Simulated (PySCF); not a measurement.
```xyz
10

Si    0.0709   -0.2607   -0.1874
H     1.1163   -0.4720    0.8524
H     0.6056    0.5455   -1.3180
H    -1.0926    0.4496    0.4287
H    -0.4046   -1.5855   -0.6889
N    -2.8767    0.3966   -2.1921
C    -2.1605    1.4122   -2.6751
N    -1.5697    2.3151   -3.1035
H    -2.9096    0.2970   -1.1855
H    -2.8487   -0.4729   -2.7081
```

Geometry: PBE0-D3(BJ)/def2-SVPD.

Level of theory: PySCF, wB97M-D3(BJ)/def2-TZVPD, SCF density, gas phase.

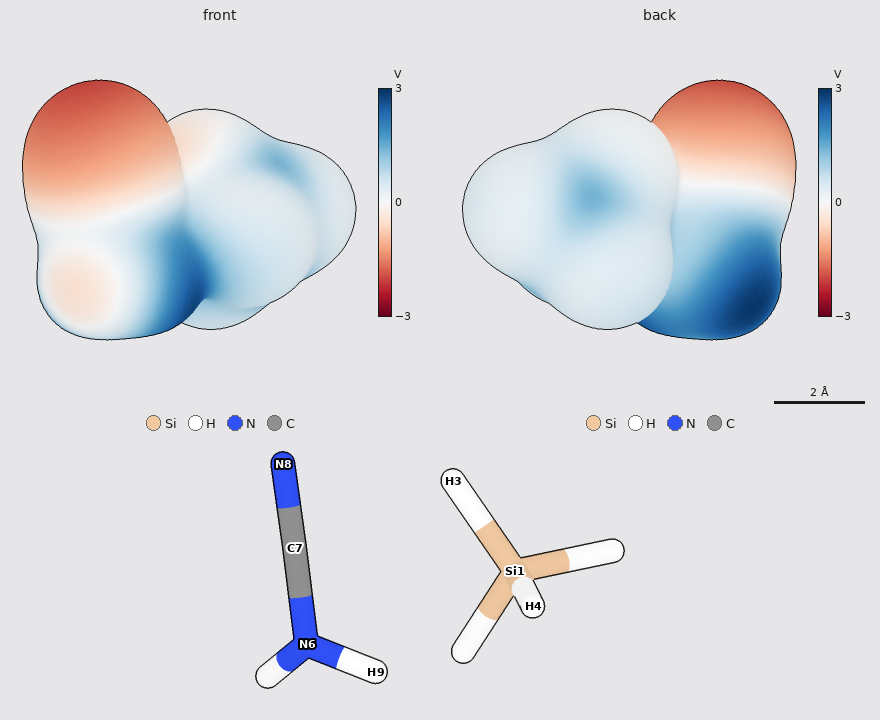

SiH4···CH2N2 (SMILES [SiH4].N#CN). The electrostatic potential painted on the density surface at 0.002 e/bohr³, seen from the front and from behind; red is negative and blue positive. The bare structure is drawn below in the same view.

> Which sites attract a positive test charge, and which a negative one?

A positive charge is drawn to the negative regions and a negative charge to the positive ones. The most negative region (about −2.0 V, or −46 kcal/mol for a unit charge) lies over N8, the most positive (about +2.9 V, or +67 kcal/mol for a unit charge) over H10. N8 is a likely acceptor of a hydrogen bond.

Run time: the PySCF run behind this (10 atoms in its input) needed 88 s (wall time) on one thread of Intel Xeon Platinum 8175M, with a peak memory of 0.65 GiB. The host was shared with other jobs, which can slow a run.
